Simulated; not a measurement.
**BF: a trial structure relaxed**

Aim: relax BF from this start, random cell with space group Pc (No. 7), and see where it ends.

Program: an electronic-structure code. Level of theory: DFT PBE, scalar-relativistic, plane waves, PAW. These are calculated values, not measurements.

2 further runs of the same task are left out: 1 that didn't finish, 1 set aside as unsound or not needed.

## Step 1: The structure to begin with

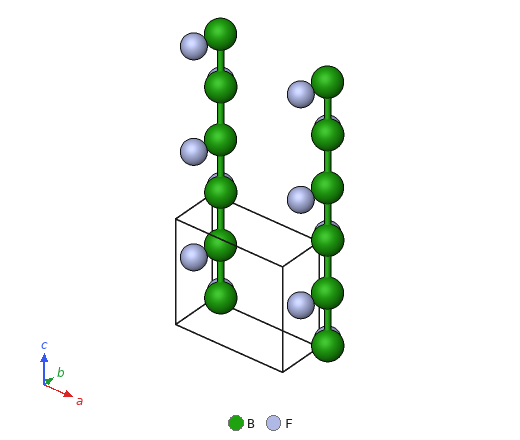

Start, viewed slightly off an axis; boron green, fluorine light blue. 2×1×3 cells are drawn.

As a file:

```cif
data_structure
_symmetry_space_group_name_H-M 'P 1'
_symmetry_Int_Tables_number 1
_cell_length_a 3.1139
_cell_length_b 4.5910
_cell_length_c 2.8076
_cell_angle_alpha 90.000
_cell_angle_beta 112.368
_cell_angle_gamma 90.000
_cell_volume 37.12
loop_
_atom_site_label
_atom_site_type_symbol
_atom_site_fract_x
_atom_site_fract_y
_atom_site_fract_z
_atom_site_occupancy
B1 B 0.25000 0.50405 0.24595 1
B2 B 0.25000 0.49595 0.74595 1
F1 F 0.12500 0.13293 0.66110 1
F2 F 0.12500 0.86707 0.16110 1
```

This is candidate A: random cell with space group Pc (No. 7).

## Step 2: A loose first relaxation (candidate A)

Contents of input.yaml:

```yaml
crystal:
  lattice:
    - [3.1139327533, 0.0, 0.0]
    - [0.0, 4.5910425414, 0.0]
    - [-1.0684463476, 0.0, 2.5963913401]
  atoms:
    - { symbol: B, position: [0.25, 0.5040548479, 0.2459451521] }
    - { symbol: B, position: [0.25, 0.4959451521, 0.7459451521] }
    - { symbol: F, position: [0.125, 0.1329283541, 0.6610973806] }
    - { symbol: F, position: [0.125, 0.8670716459, 0.1610973806] }
basis:
  ecutwfc: 420
kpoints:
  mp_grid: { grid: [6, 4, 6] }
hamiltonian:
  xc: pbe
scf:
  occupations: { method: gaussian, width: 0.1 }
  lower_state_search: "off"
output:
  forces: true
  stress: true
  eigenvalues: true
relax:
  adjacent_minimum: "off"
  f_tol: 0.04
  max_steps: 70
  cell: { stress_tol: 0.4 }
```

Started as:

```bash
$ dft run input.yaml --threads 1 --pin off --max-ram 2560MiB --backend cpu --events-out ev --progress --plain --runs-dir out
```

Log:

```text
Warning: RAYON_NUM_THREADS=1 ignored (pool sized by the plan → 1); use --threads N
Engine: dft, aarch64-unknown-linux-gnu
Pseudopotentials: kind: paw
Pseudopotential: B, paw, valence charge 3, recommended cutoff 420 eV (normal), B.paw
Pseudopotential: F, paw, valence charge 7, recommended cutoff 420 eV (normal), F.paw
Functional definition: PBE
  parameter kappa = 0.804
  parameter beta = 0.06672455060314922
  exchange = pbe_x(kappa = kappa, mu = beta*pi^2/3)
  correlation = pbe_c(beta = beta)
Crystal: 4 atoms, lattice volume = 37.119 Å³
Basis set: ecut = 420 eV, 721 PW (Γ), exchange–correlation on 48×64×40 points (8 copies of the dense FFT grid, shifted against one another)
Bands: 14, of which v1, the nominal top of the filled ones, is band 10 counted from 1 (9 counted from 0)
Symmetry: 2 space group operations
Space group: Pc (ITA 7), of the structure as read, at distance tolerance 3.3e-5 Å
k-points: 60 of 144 (time reversal used)
Non-local potential: B, projectors of the file, l = 0: 2, l = 1: 2, l = 2: 1
Non-local potential: F, projectors of the file, l = 0: 2, l = 1: 2, l = 2: 1
PAW form: soft (Blöchl's): semilocal exchange-correlation on the pseudo side does not see the compensation charge
PAW one-centre angular grid: B, 110 points (default); XC on 64 Gauss nodes
PAW one-centre angular grid: F, 110 points (default); XC on 64 Gauss nodes
Initial density: superposition of atomic densities (neutral atoms: chi_scale 0, normalization atom), corrected by the library's trained network
Initial wavefunctions: pseudopotential atomic-orbital guess
Functional: x = pbe(κ = 0.804, μ = 0.2195149727645171), c = pbe(β = 0.06672455060314922)
SCF iter   1: F=—  HF=-1920.844424 eV  |F-HF|=—  |Δ(HF+E_count)|=         —  Δρ=3.77e-2  dr2=5.63e-1  ethr=1.77e-3  ⟨swp⟩=5.8  Hψ=4353  notcnv=0
preconditioner: auto → LDOS  [metal: Δε(μ)=0.082 eV  Ē_g=13.840 eV  σ=0.100 eV  W_gap=0.40  n_scr=6 (ndim 8)  ℏωp=27.3 eV  f_vac=0.034  D(μ)=1.58/eV (n_scr^D=14)  β→1.0]
SCF iter   2: F=—  HF=-1920.753676 eV  |F-HF|=—  |Δ(HF+E_count)|=   9.07e-2  Δρ=1.51e-2  dr2=3.02e-2  ethr=1.77e-3  ⟨swp⟩=2.2  Hψ=1612  notcnv=0
SCF iter   3: F=—  HF=-1920.752055 eV  |F-HF|=—  |Δ(HF+E_count)|=   1.62e-3  Δρ=4.69e-3  dr2=7.65e-3  ethr=1.51e-4  ⟨swp⟩=2.4  Hψ=1587  notcnv=0
SCF iter   4: F=—  HF=-1920.751132 eV  |F-HF|=—  |Δ(HF+E_count)|=   9.23e-4  Δρ=1.37e-3  dr2=8.05e-4  ethr=3.82e-5  ⟨swp⟩=1.0  Hψ=840  notcnv=0
SCF iter   5: F=—  HF=-1920.750998 eV  |F-HF|=—  |Δ(HF+E_count)|=   1.33e-4  Δρ=2.70e-4  dr2=3.34e-5  ethr=4.02e-6  ⟨swp⟩=1.0  Hψ=840  notcnv=0
SCF iter   6: F=—  HF=-1920.751021 eV  |F-HF|=—  |Δ(HF+E_count)|=   2.30e-5  Δρ=3.26e-5  dr2=4.14e-7  ethr=1.67e-7  ⟨swp⟩=2.2  Hψ=1233  notcnv=0
SCF iter   7: F=-1920.751021 eV  HF=-1920.751021 eV  |F-HF|=1.26e-9  |Δ(HF+E_count)|=   1.45e-7  Δρ=5.49e-6  dr2=8.74e-9  ethr=5.00e-10  ⟨swp⟩=6.3  Hψ=3930  notcnv=0
SCF 1 converged in 7 iterations: F = -1920.751021 eV  dr2 = 8.74e-9
relax step   1: F+E_penalty+E_count = -1920.75102124 eV  Δ(F+E_penalty+E_count) = +0.000e0 eV  max|allowed force component| = 5.685e0 eV/Å  Δτ_max = 0.0000 Å  P = +49.862 GPa  Ω = 37.119 Å³  (7 SCF iters, dr2 threshold 1.00e-7 eV, accepted)
[... from here on, the SCF cycles and remarks between the steps are left out ...]
relax step   2: F+E_penalty+E_count = -1922.90069133 eV  Δ(F+E_penalty+E_count) = -2.150e0 eV  max|allowed force component| = 5.771e0 eV/Å  Δτ_max = 0.0634 Å  P = +27.293 GPa  Ω = 39.419 Å³  energy of the carried Pulay correction = -1.066e-2 eV  (7 SCF iters, dr2 threshold 4.00e-7 eV, accepted)
relax step   3: F+E_penalty+E_count = -1925.74021826 eV  Δ(F+E_penalty+E_count) = -2.840e0 eV  max|allowed force component| = 5.948e0 eV/Å  Δτ_max = 0.1199 Å  P = +18.367 GPa  Ω = 41.167 Å³  energy of the carried Pulay correction = -1.834e-2 eV  (7 SCF iters, dr2 threshold 4.00e-7 eV, accepted)
relax step   4: F+E_penalty+E_count = -1926.58233448 eV  Δ(F+E_penalty+E_count) = -8.421e-1 eV  max|allowed force component| = 4.751e0 eV/Å  Δτ_max = 0.0533 Å  P = +8.685 GPa  Ω = 44.935 Å³  energy of the carried Pulay correction = -3.380e-2 eV  (6 SCF iters, dr2 threshold 4.00e-7 eV, accepted)
relax step   5: F+E_penalty+E_count = -1926.38731694 eV  Δ(F+E_penalty+E_count) = +1.950e-1 eV  max|allowed force component| = 8.635e0 eV/Å  Δτ_max = 0.1825 Å  P = +21.389 GPa  Ω = 47.105 Å³  energy of the carried Pulay correction = -4.208e-2 eV  (6 SCF iters, dr2 threshold 4.00e-7 eV, rejected (line search))
relax step   6: F+E_penalty+E_count = -1927.21707258 eV  Δ(F+E_penalty+E_count) = -6.347e-1 eV  max|allowed force component| = 2.731e0 eV/Å  Δτ_max = 0.0763 Å  P = +1.741 GPa  Ω = 46.404 Å³  energy of the carried Pulay correction = -3.945e-2 eV  (9 SCF iters, accepted)
relax step   7: F+E_penalty+E_count = -1927.49984973 eV  Δ(F+E_penalty+E_count) = -2.828e-1 eV  max|allowed force component| = 3.183e-1 eV/Å  Δτ_max = 0.0643 Å  P = +0.534 GPa  Ω = 47.317 Å³  energy of the carried Pulay correction = -4.286e-2 eV  (7 SCF iters, dr2 threshold 4.00e-7 eV, accepted)
relax step   8: F+E_penalty+E_count = -1927.64385406 eV  Δ(F+E_penalty+E_count) = -1.440e-1 eV  max|allowed force component| = 6.313e-1 eV/Å  Δτ_max = 0.0316 Å  P = -2.376 GPa  Ω = 47.764 Å³  energy of the carried Pulay correction = -4.451e-2 eV  (6 SCF iters, dr2 threshold 4.00e-7 eV, accepted)
relax step   9: F+E_penalty+E_count = -1927.84753516 eV  Δ(F+E_penalty+E_count) = -2.037e-1 eV  max|allowed force component| = 4.482e-1 eV/Å  Δτ_max = 0.0577 Å  P = -7.352 GPa  Ω = 47.532 Å³  energy of the carried Pulay correction = -4.366e-2 eV  (6 SCF iters, dr2 threshold 4.00e-7 eV, accepted)
relax step  10: F+E_penalty+E_count = -1928.06381757 eV  Δ(F+E_penalty+E_count) = -2.163e-1 eV  max|allowed force component| = 8.532e-1 eV/Å  Δτ_max = 0.0683 Å  P = -8.193 GPa  Ω = 45.096 Å³  energy of the carried Pulay correction = -3.442e-2 eV  (6 SCF iters, dr2 threshold 4.00e-7 eV, accepted)
relax step  11: F+E_penalty+E_count = -1928.21830847 eV  Δ(F+E_penalty+E_count) = -1.545e-1 eV  max|allowed force component| = 3.462e-1 eV/Å  Δτ_max = 0.0455 Å  P = -2.511 GPa  Ω = 42.073 Å³  energy of the carried Pulay correction = -2.219e-2 eV  (6 SCF iters, dr2 threshold 4.00e-7 eV, accepted)
relax step  12: F+E_penalty+E_count = -1928.27156425 eV  Δ(F+E_penalty+E_count) = -5.326e-2 eV  max|allowed force component| = 1.004e0 eV/Å  Δτ_max = 0.0573 Å  P = -2.807 GPa  Ω = 40.142 Å³  energy of the carried Pulay correction = -1.388e-2 eV  (6 SCF iters, dr2 threshold 4.00e-7 eV, accepted)
relax step  13: F+E_penalty+E_count = -1928.30203513 eV  Δ(F+E_penalty+E_count) = -3.047e-2 eV  max|allowed force component| = 1.730e-1 eV/Å  Δτ_max = 0.0133 Å  P = -0.760 GPa  Ω = 39.198 Å³  energy of the carried Pulay correction = -9.664e-3 eV  (5 SCF iters, dr2 threshold 4.00e-7 eV, accepted)
relax step  14: F+E_penalty+E_count = -1928.30640329 eV  Δ(F+E_penalty+E_count) = -4.368e-3 eV  max|allowed force component| = 3.840e-3 eV/Å  Δτ_max = 0.0019 Å  P = +0.548 GPa  Ω = 38.432 Å³  energy of the carried Pulay correction = -6.165e-3 eV  (5 SCF iters, dr2 threshold 4.00e-7 eV, accepted)
relax step  15: F+E_penalty+E_count = -1928.30512943 eV  Δ(F+E_penalty+E_count) = +1.274e-3 eV  max|allowed force component| = 3.527e-2 eV/Å  Δτ_max = 0.0028 Å  P = -0.043 GPa  Ω = 38.831 Å³  energy of the carried Pulay correction = -7.994e-3 eV  (5 SCF iters, dr2 threshold 4.00e-7 eV, accepted)
relax step  16: F+E_penalty+E_count = -1928.51205136 eV  Δ(F+E_penalty+E_count) = -2.069e-1 eV  max|allowed force component| = 1.547e-1 eV/Å  Δτ_max = 0.0000 Å  P = +5.830 GPa  Ω = 38.831 Å³  stress off target by 1.23e1 GPa  SCF on the basis re-selected at this cell (its energy is not comparable with the rows above)  (7 SCF iters)
relax step  17: F+E_penalty+E_count = -1928.57953654 eV  Δ(F+E_penalty+E_count) = -6.749e-2 eV  max|allowed force component| = 5.690e-1 eV/Å  Δτ_max = 0.0248 Å  P = +0.915 GPa  Ω = 39.741 Å³  energy of the carried Pulay correction = -2.746e-3 eV  (6 SCF iters, dr2 threshold 4.00e-7 eV, accepted)
relax step  18: F+E_penalty+E_count = -1928.62797381 eV  Δ(F+E_penalty+E_count) = -4.844e-2 eV  max|allowed force component| = 1.335e-1 eV/Å  Δτ_max = 0.0575 Å  P = +1.483 GPa  Ω = 41.278 Å³  energy of the carried Pulay correction = -1.171e-2 eV  (6 SCF iters, dr2 threshold 4.00e-7 eV, accepted)
relax step  19: F+E_penalty+E_count = -1928.62793040 eV  Δ(F+E_penalty+E_count) = +4.341e-5 eV  max|allowed force component| = 3.908e-2 eV/Å  Δτ_max = 0.0197 Å  P = +0.363 GPa  Ω = 42.533 Å³  energy of the carried Pulay correction = -2.193e-2 eV  (6 SCF iters, dr2 threshold 4.00e-7 eV, accepted)
relax step  20: F+E_penalty+E_count = -1928.62662960 eV  Δ(F+E_penalty+E_count) = +1.301e-3 eV  max|allowed force component| = 2.998e-2 eV/Å  Δτ_max = 0.0173 Å  P = +0.161 GPa  Ω = 42.950 Å³  energy of the carried Pulay correction = -2.564e-2 eV  (5 SCF iters, dr2 threshold 4.00e-7 eV, accepted)
relax step  21: F+E_penalty+E_count = -1928.66871051 eV  Δ(F+E_penalty+E_count) = -4.208e-2 eV  max|allowed force component| = 9.575e-3 eV/Å  Δτ_max = 0.0000 Å  P = +0.738 GPa  Ω = 42.950 Å³  stress off target by 2.14e0 GPa  SCF on the basis re-selected at this cell (its energy is not comparable with the rows above)  (6 SCF iters)
relax step  22: F+E_penalty+E_count = -1928.67443229 eV  Δ(F+E_penalty+E_count) = -5.722e-3 eV  max|allowed force component| = 3.098e-2 eV/Å  Δτ_max = 0.0254 Å  P = +0.444 GPa  Ω = 43.757 Å³  energy of the carried Pulay correction = -2.755e-3 eV  (6 SCF iters, dr2 threshold 4.00e-7 eV, accepted)
relax step  23: F+E_penalty+E_count = -1928.67448661 eV  Δ(F+E_penalty+E_count) = -5.432e-5 eV  max|allowed force component| = 6.289e-2 eV/Å  Δτ_max = 0.0306 Å  P = +0.272 GPa  Ω = 44.762 Å³  energy of the carried Pulay correction = -7.057e-3 eV  (6 SCF iters, dr2 threshold 4.00e-7 eV, accepted)
relax step  24: F+E_penalty+E_count = -1928.67399157 eV  Δ(F+E_penalty+E_count) = +4.950e-4 eV  max|allowed force component| = 1.868e-1 eV/Å  Δτ_max = 0.0058 Å  P = -0.128 GPa  Ω = 44.840 Å³  energy of the carried Pulay correction = -7.183e-3 eV  (5 SCF iters, dr2 threshold 4.00e-7 eV, rejected (line search))
relax step  25: F+E_penalty+E_count = -1928.67403180 eV  Δ(F+E_penalty+E_count) = +4.548e-4 eV  max|allowed force component| = 3.477e-3 eV/Å  Δτ_max = 0.0040 Å  P = +0.047 GPa  Ω = 44.906 Å³  energy of the carried Pulay correction = -7.780e-3 eV  (6 SCF iters, accepted)
relax step  26: F+E_penalty+E_count = -1928.68439106 eV  Δ(F+E_penalty+E_count) = -1.036e-2 eV  max|allowed force component| = 3.907e-3 eV/Å  Δτ_max = 0.0000 Å  P = +0.147 GPa  Ω = 44.906 Å³  stress off target by 5.76e-1 GPa  SCF on the basis re-selected at this cell (its energy is not comparable with the rows above)  (6 SCF iters)
relax step  27: F+E_penalty+E_count = -1928.68456080 eV  Δ(F+E_penalty+E_count) = -1.697e-4 eV  max|allowed force component| = 4.428e-2 eV/Å  Δτ_max = 0.0213 Å  P = +0.051 GPa  Ω = 45.501 Å³  energy of the carried Pulay correction = -1.782e-3 eV  (6 SCF iters, dr2 threshold 4.00e-7 eV, accepted)
relax step  28: F+E_penalty+E_count = -1928.68264639 eV  Δ(F+E_penalty+E_count) = +1.914e-3 eV  max|allowed force component| = 2.085e-2 eV/Å  Δτ_max = 0.0142 Å  P = +0.087 GPa  Ω = 46.111 Å³  energy of the carried Pulay correction = -4.256e-3 eV  (6 SCF iters, dr2 threshold 1.23e-7 eV, accepted)
relax step  29: F+E_penalty+E_count = -1928.68755803 eV  Δ(F+E_penalty+E_count) = -4.912e-3 eV  max|allowed force component| = 1.881e-2 eV/Å  Δτ_max = 0.0000 Å  P = +0.116 GPa  Ω = 46.111 Å³  stress off target by 4.27e-1 GPa  SCF on the basis re-selected at this cell (its energy is not comparable with the rows above)  (5 SCF iters)
relax step  30: F+E_penalty+E_count = -1928.68652634 eV  Δ(F+E_penalty+E_count) = +1.032e-3 eV  max|allowed force component| = 1.258e-2 eV/Å  Δτ_max = 0.0133 Å  P = +0.071 GPa  Ω = 46.597 Å³  energy of the carried Pulay correction = -1.536e-3 eV  (5 SCF iters, dr2 threshold 4.00e-7 eV, accepted)
relax step  31: F+E_penalty+E_count = -1928.68804308 eV  Δ(F+E_penalty+E_count) = -1.517e-3 eV  max|allowed force component| = 1.174e-2 eV/Å  Δτ_max = 0.0000 Å  P = +0.074 GPa  Ω = 46.597 Å³  stress off target by 2.55e-1 GPa  SCF on the basis re-selected at this cell (its energy is not comparable with the rows above)  (4 SCF iters)
basis re-selected at this cell: Δ(F+E_penalty+E_count) = -1.517e-3 eV, ΔP = +0.003 GPa vs the last step (what re-selecting the basis moved, of the pressure what is left beyond the Pulay correction that the steps carried, after the strain that the cell walked since its last selection, with what the two solves' SCF thresholds leave and, on support functions, any second-order correction that the steps lacked; it is no measure of the basis error at this ecutwfc). This SCF's stress stands 2.55e-1 GPa from its target on what of the cell is left free (relax.cell.stress_tol is 4.00e-1 GPa) and its largest allowed force component is 1.17e-2 eV/Å (relax.f_tol is 4.00e-2 eV/Å): within both
SCF converged after 4 iterations
Free energy (F): -1928.688043 eV
Harris-Foulkes:  -1928.688043 eV  (|F-HF|=1.94e-8)
Internal energy: -1928.687715 eV  (E = F + TS)
E sigma→0 (E₀):  -1928.687879 eV
Entropy (-TS):   -0.000328 eV (-0.082 meV/atom)
Fermi energy:    2.753799 eV
--- Per-component energies (eV) ---
  E_band       = -147.282832
  E_kinetic    = 503.732448
  E_local      = -1506.209016  (includes V_loc(G=0)·N_el)
  E_nonlocal   = 171.702465
  E_hartree    = 548.619278
  E_xc         = -220.249681
  E_vxc        = -276.006626  (∫ρ·V_xc dr)
  E_paw        = -558.425768  (= ΣΔE_a)
  E_vpaw       = -137.744975  (= ΣTr[D̂ρ^β])
  E_aug_tail   = 0.004088  (compensation charges beyond the density's cutoff)
  E_ewald      = -867.861528
  E_smearing   = -0.000328  (= −TS)
  E_closure    = 0.000000  (closes the sum)
  Σ components = -1928.688043   (vs F -1928.688043, Δ=0.00e0)
--- Forces (eV/Å), atoms counted from 1 ---
  atom   1  B      0.00107554    -0.00818153     0.00047519
  atom   2  B      0.00107554     0.00818153     0.00047519
  atom   3  F     -0.00107553    -0.01173753    -0.00047510
  atom   4  F     -0.00107553     0.01173753    -0.00047510
  max |Σ_I F_I| component: 1.78e-7 eV/Å
--- Stress (GPa, compression-positive) ---
       -0.028305      -0.000000      -0.010586
       -0.000000       0.255378      -0.000000
       -0.010577      -0.000000      -0.005427
  P = ⅓ Tr σ = 0.0739 GPa (0.739 kbar)
--- Band table (eV; the first three rows and the last of 60) ---
  k-point 0: bands = ["-23.0769", "-23.0263", "-8.5128", "-5.6679", "-4.2684", "-2.6251", "-2.2533", "-2.2116", "-2.2110", "4.2320", "6.8012", "8.9607", "9.6076", "10.3324"]
  k-point 1: bands = ["-22.9966", "-22.9538", "-8.1502", "-5.5754", "-4.3971", "-3.1632", "-2.4143", "-2.3776", "-2.2486", "2.9733", "7.7967", "8.3598", "8.7498", "10.2248"]
  k-point 2: bands = ["-22.8299", "-22.8063", "-7.1617", "-5.4150", "-4.7388", "-4.3598", "-2.6128", "-2.5677", "-2.1473", "0.5750", "7.2021", "7.3703", "9.4868", "11.4582"]
  k-point 59: bands = ["-22.7373", "-22.7373", "-5.9851", "-5.9851", "-4.8563", "-4.8563", "-2.6629", "-2.6629", "-1.4228", "-1.4228", "6.8469", "6.8469", "11.1212", "11.1212"]
--- Relaxed structure (26 steps of the walk, 24 accepted, 5 SCFs on fresh bases) ---
  F+E_penalty+E_count = -1928.68804308 eV   max|allowed force component| = 1.174e-2 eV/Å   (the final SCF, on the basis selected at the relaxed cell)
  cell:  # Å, volume = 46.5969 Å³
    - [2.7787755301269113, 1.1919469737871504e-16, -0.35787012979954674]
    - [1.7573530635658507e-16, 6.587539667725729, 7.316061316573044e-18]
    - [-1.2518393236736691, -3.676036247828037e-17, 2.7067606432727915]
  atoms:
    - { symbol: B, position: [0.18739667425339018, 0.5711553505185599, 0.20347064840584309] }
    - { symbol: B, position: [0.1873966742533901, 0.42884464948143985, 0.703470648405843] }
    - { symbol: F, position: [0.1876033257466099, 0.22861422775840545, 0.7035718842941573] }
    - { symbol: F, position: [0.18760332574660987, 0.7713857722415942, 0.20357188429415704] }
```

Run time: 2.3 min. Hardware: 1 thread of Arm Neoverse V1, shared host; peak memory 0.33 GiB.

Relaxation path:

| step | energy from step 1 (eV/cell) | largest force component (eV/Å) | pressure (GPa) | volume (Å³) |
| --- | --- | --- | --- | --- |
| 1 | 0.0000 | 5.6848 | 49.86 | 37.12 |
| 2 | -2.1497 | 5.7712 | 27.29 | 39.42 |
| 3 | -4.9892 | 5.9481 | 18.37 | 41.17 |
| 4 | -5.8313 | 4.7512 | 8.69 | 44.94 |
| 5 | -5.6363 | 8.6346 | 21.39 | 47.11 |
| 6 | -6.4661 | 2.7315 | 1.74 | 46.40 |
| 7 | -6.7488 | 0.3183 | 0.53 | 47.32 |
| 8 | -6.8928 | 0.6313 | -2.38 | 47.76 |
| 9 | -7.0965 | 0.4482 | -7.35 | 47.53 |
| 10 | -7.3128 | 0.8532 | -8.19 | 45.10 |
| 11 | -7.4673 | 0.3462 | -2.51 | 42.07 |
| 12 | -7.5205 | 1.0039 | -2.81 | 40.14 |
| 13 | -7.5510 | 0.1730 | -0.76 | 39.20 |
| 14 | -7.5554 | 0.0038 | 0.55 | 38.43 |
| 15 | -7.5541 | 0.0353 | -0.04 | 38.83 |
| 16 | -7.7610 | 0.1547 | 5.83 | 38.83 |
| 17 | -7.8285 | 0.5690 | 0.92 | 39.74 |
| 18 | -7.8770 | 0.1335 | 1.48 | 41.28 |
| 19 | -7.8769 | 0.0391 | 0.36 | 42.53 |
| 20 | -7.8756 | 0.0300 | 0.16 | 42.95 |
| 21 | -7.9177 | 0.0096 | 0.74 | 42.95 |
| 22 | -7.9234 | 0.0310 | 0.44 | 43.76 |
| 23 | -7.9235 | 0.0629 | 0.27 | 44.76 |
| 24 | -7.9230 | 0.1868 | -0.13 | 44.84 |
| 25 | -7.9230 | 0.0035 | 0.05 | 44.91 |
| 26 | -7.9334 | 0.0039 | 0.15 | 44.91 |
| 27 | -7.9335 | 0.0443 | 0.05 | 45.50 |
| 28 | -7.9316 | 0.0209 | 0.09 | 46.11 |
| 29 | -7.9365 | 0.0188 | 0.12 | 46.11 |
| 30 | -7.9355 | 0.0126 | 0.07 | 46.60 |
| 31 | -7.9370 | 0.0117 | 0.07 | 46.60 |

Step 1 is the start. Steps 16, 21, 26, 29, 31 each repeat the geometry before them on a plane-wave basis chosen anew, so the energy can jump there without any move. Steps 5, 24 were tried and not accepted. The walk judges its steps with a correction for the finite basis (Pulay term) that this column leaves out, so accepted steps can climb here and lower ones be refused.

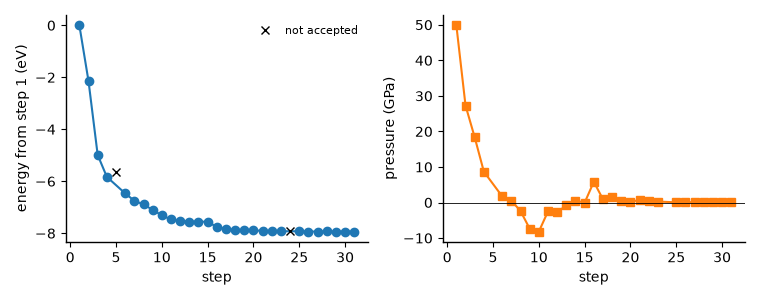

Energy and pressure along the relaxation.

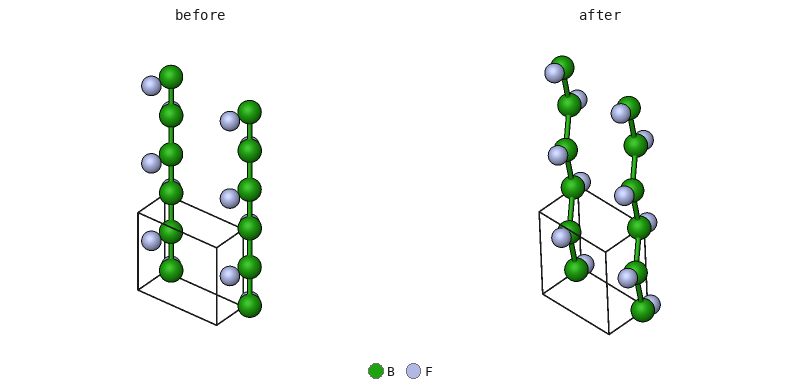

The structure before (left) and after (right) the relaxation, drawn at the same scale.

|  | before | after | change |
| --- | --- | --- | --- |
| a (Å) | 3.114 | 2.802 | -10.0 % |
| b (Å) | 4.591 | 6.588 | +43.5 % |
| c (Å) | 2.808 | 2.982 | +6.2 % |
| β (°) | 112.37 | 122.16 | +8.7 % |
| volume (Å³/atom) | 9.28 | 11.65 | +25.5 % |
| shortest distance (Å) | 1.404 | 1.319 | -6.1 % |
| space group (0.01 Å) | Pc | Cmme | changed |

The end holds layers, chains or molecules that no bond joins, and this functional has no dispersion term, so the space between them comes out too large.

(Part 1 of 2 ends here.)
